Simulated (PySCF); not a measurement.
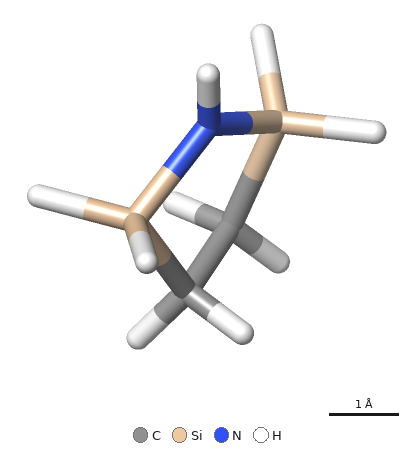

This is the input geometry for a relaxation of C2H9NSi2. A stick model, seen from a free direction.

The start comes from GFN2-xTB. Its atoms were then displaced at random by about 0.01 Å.

Theory: PBE0-D3(BJ)/def2-SVP geometry optimisation, gas phase (PySCF).

```xyz
14

C     0.3485   -1.1110   -0.7336
C    -0.9194   -0.9907    0.1541
Si   -1.2706    0.8412    0.5370
N     0.4263    1.3780    0.4018
Si    1.5600    0.2661   -0.2528
H     0.7522   -2.0829   -0.6933
H     0.0399   -0.9297   -1.7757
H    -0.7070   -1.5105    1.0860
H    -1.7638   -1.4818   -0.2924
H    -1.7585    1.0739    1.9119
H    -2.1235    1.4961   -0.4364
H     0.6653    2.3056    0.6862
H     2.2374    0.8787   -1.3935
H     2.5060   -0.1481    0.7931
```

Predict the outcome.

Answer. H13 moves most after the best rigid fit: 0.13 Å. By element the largest moves are H 0.13 Å, N 0.06 Å, C 0.04 Å, Si 0.04 Å. Among the contacts that change: Si3–H11 1.450 → 1.501 Å, C1–H6 1.053 → 1.102 Å, Si3–N4 1.785 → 1.745 Å, Si5–H13 1.461 → 1.498 Å. Bond angles that change, for instance: H13–Si5–H14 112.0° → 106.8°, H10–Si3–H11 111.1° → 106.7°, Si3–N4–H12 119.0° → 122.6°. The energy falls by 0.225 eV in 8 geometry steps.

Final geometry:

```xyz
14

C     0.3232   -1.0811   -0.7539
C    -0.9071   -0.9962    0.1711
Si   -1.2336    0.8313    0.5453
N     0.4002    1.4267    0.3956
Si    1.5444    0.2684   -0.2327
H     0.7710   -2.0881   -0.7613
H     0.0313   -0.8624   -1.7960
H    -0.6953   -1.4912    1.1348
H    -1.7846   -1.5080   -0.2563
H    -1.8103    1.0512    1.9103
H    -2.1817    1.4628   -0.4316
H     0.6631    2.3715    0.6518
H     2.3431    0.8043   -1.3810
H     2.5293   -0.2043    0.7961
```

The end point in the same view:

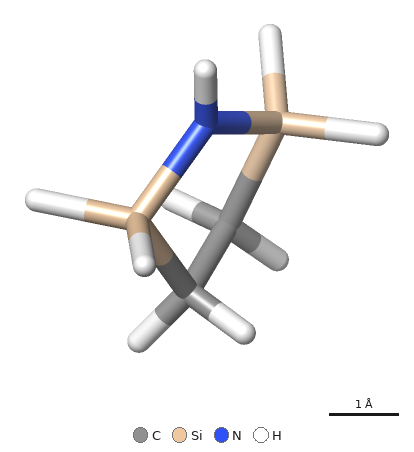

Cost: the PBE0-D3(BJ)/def2-SVP geometry optimisation behind this (14 atoms in its input) took 79 s of wall time on one thread of Arm Neoverse V1, with a peak memory of 0.53 GiB. The host was shared, so the time is rough.
